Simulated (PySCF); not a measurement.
**GePH$_{5}$: geometry relaxation**

- system: GePH$_{5}$
- method: PBE0-D3(BJ)/def2-SVP geometry optimisation, gas phase (PySCF 2.14.0)

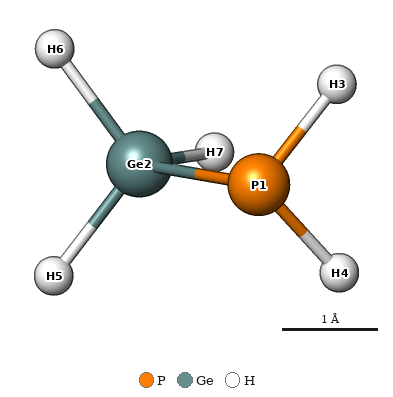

The structure as given in the input (ball-and-stick view, seen at a tilt; atoms are numbered from 1 in the order of the input). Sticks mark near contacts. Bond lengths as drawn: Ge–H 1.49 to 1.51 Å, Ge–P 2.31 Å and H–P 1.37 to 1.39 Å.

Input file:
```
{"job": {"xc": "PBE0", "basis": "def2-SVP", "d3": "d3bj", "grid": 1, "shake": 0.01, "kind": "geom"}, "charge": 0, "multiplicity": 1}
P      1.300320    -0.149300     0.873070
Ge    -0.778540     0.169440    -0.094340
H      1.921530     0.537620    -0.164970
H      1.500130    -1.359570     0.263820
H     -1.809080    -0.686170     0.567240
H     -1.243360     1.593580     0.065300
H     -0.857050    -0.134700    -1.560050
```

The first line tells a small driver script what to run in PySCF; the rest is the geometry in Å.

Run on 1 CPU thread, shared host.

Run as:
```bash
OMP_NUM_THREADS=1 python <driver script> task.json out
```

Log:
```
step   0  E = -2420.58548809  max force = 0.025486
step   1  E = -2420.58984039  max force = 0.006071
step   2  E = -2420.59024461  max force = 0.001159
step   3  E = -2420.59025974  max force = 0.000240
step   4  E = -2420.59026412  max force = 0.000212
optimisation converged
```

Trajectory as extended XYZ (Å, eV, eV/Å), 5 frames, from step=0 to step=4:
```
7
Properties=species:S:1:pos:R:3:forces:R:3 step=0 energy=-65867.48611
P     1.3003   -0.1493    0.8731   -0.5432   0.8816   1.1458
Ge   -0.7785    0.1694   -0.0943    0.2375   0.0829   0.1381
H     1.9215    0.5376   -0.1650    0.4884   0.4864  -0.5731
H     1.5001   -1.3596    0.2638    0.1661  -1.3105  -0.5882
H    -1.8091   -0.6862    0.5672   -0.5017  -0.5742   0.5102
H    -1.2434    1.5936    0.0653   -0.0091   0.6467   0.1734
H    -0.8570   -0.1347   -1.5600    0.1620  -0.2130  -0.8062
7
Properties=species:S:1:pos:R:3:forces:R:3 step=1 energy=-65867.60454
P     1.4333   -0.0429    0.8189    0.1249  -0.2131  -0.3122
Ge   -0.6699    0.2302   -0.1395   -0.2305   0.0053  -0.1544
H     2.0813    0.6918   -0.2364   -0.0749  -0.1081   0.1612
H     1.6570   -1.3175    0.1710   -0.0464   0.3092   0.1648
H    -1.6911   -0.6908    0.5868    0.1935   0.1525  -0.1134
H    -1.0943    1.7098    0.0604    0.0480  -0.2049  -0.0266
H    -0.6779   -0.0998   -1.6625   -0.0146   0.0591   0.2804
7
Properties=species:S:1:pos:R:3:forces:R:3 step=2 energy=-65867.61554
P     1.4306   -0.0450    0.8148   -0.0004  -0.0423  -0.0596
Ge   -0.6718    0.2316   -0.1463   -0.0120   0.0062  -0.0206
H     2.0851    0.6833   -0.2281    0.0046  -0.0060   0.0257
H     1.6547   -1.3071    0.1758   -0.0076   0.0457   0.0361
H    -1.6744   -0.6833    0.5788    0.0131  -0.0075   0.0123
H    -1.0974    1.6968    0.0555    0.0010   0.0044   0.0036
H    -0.6885   -0.0955   -1.6519    0.0012  -0.0004   0.0026
7
Properties=species:S:1:pos:R:3:forces:R:3 step=3 energy=-65867.61595
P     1.4279   -0.0448    0.8134   -0.0124   0.0012  -0.0059
Ge   -0.6731    0.2325   -0.1499    0.0032   0.0063  -0.0059
H     2.0907    0.6825   -0.2234    0.0075   0.0027   0.0040
H     1.6535   -1.3058    0.1794    0.0004  -0.0042   0.0051
H    -1.6695   -0.6851    0.5799    0.0029  -0.0074   0.0081
H    -1.0998    1.6971    0.0542   -0.0004   0.0022   0.0007
H    -0.6914   -0.0955   -1.6547   -0.0011  -0.0008  -0.0061
7
Properties=species:S:1:pos:R:3:forces:R:3 step=4 energy=-65867.61607
P     1.4251   -0.0435    0.8134   -0.0072   0.0109   0.0094
Ge   -0.6739    0.2333   -0.1535    0.0052   0.0006  -0.0005
H     2.0957    0.6824   -0.2190    0.0032   0.0009  -0.0023
H     1.6524   -1.3058    0.1838    0.0015  -0.0107  -0.0033
H    -1.6653   -0.6871    0.5802   -0.0002  -0.0022   0.0003
H    -1.1023    1.6972    0.0520   -0.0012   0.0001  -0.0013
H    -0.6934   -0.0956   -1.6582   -0.0014   0.0005  -0.0023
```

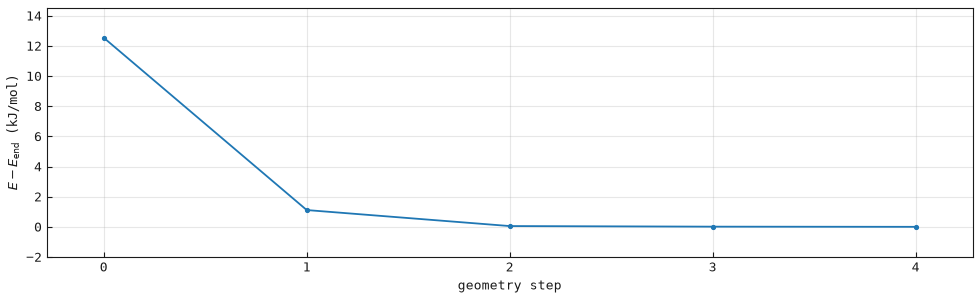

Progress of the relaxation, step by step (steps are counted from 0).

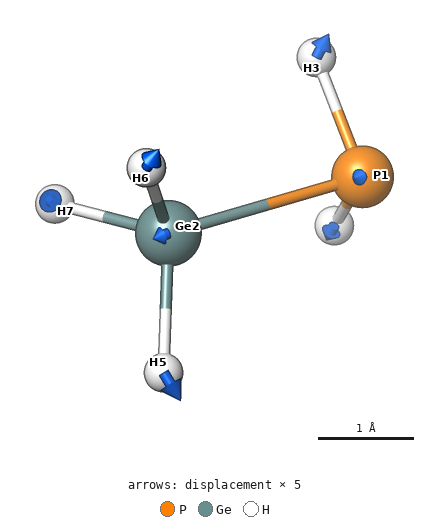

The starting structure with the displacements as blue arrows, magnified 5 times (ball-and-stick view, seen at a tilt). The two geometries are laid on each other by the best rigid fit. After 4 geometry steps the energy has fallen by 12.5 kJ/mol. Largest force component: 1.3 eV/Å at the start, 0.011 eV/Å at the end. The atom that moves furthest after the best rigid fit is H5 (0.072 Å). By element the largest moves are H 0.072 Å, Ge 0.039 Å, P 0.032 Å. Distances before and after: P1–H4 1.370 → 1.429 Å, Ge2–H5 1.494 → 1.539 Å, Ge2–H7 1.499 → 1.540 Å, P1–H3 1.391 → 1.429 Å. Among the angles that change: P1–Ge2–H5 110.8° → 108.2°, H5–Ge2–H6 106.4° → 109.0°, Ge2–P1–H3 91.2° → 93.6°. (Atoms are counted from 1 in the order of the input.)

Key numbers:

| quantity | value |
| --- | --- |
| outcome | converged |
| total energy | −2420.590264 hartree |
| dipole moment | 0.86 D |
| point group | Cs |
| wall time | 9.2 s |
| peak memory | 0.32 GiB |

Hardware: one thread of Arm Neoverse V1. The machine was shared with other jobs.
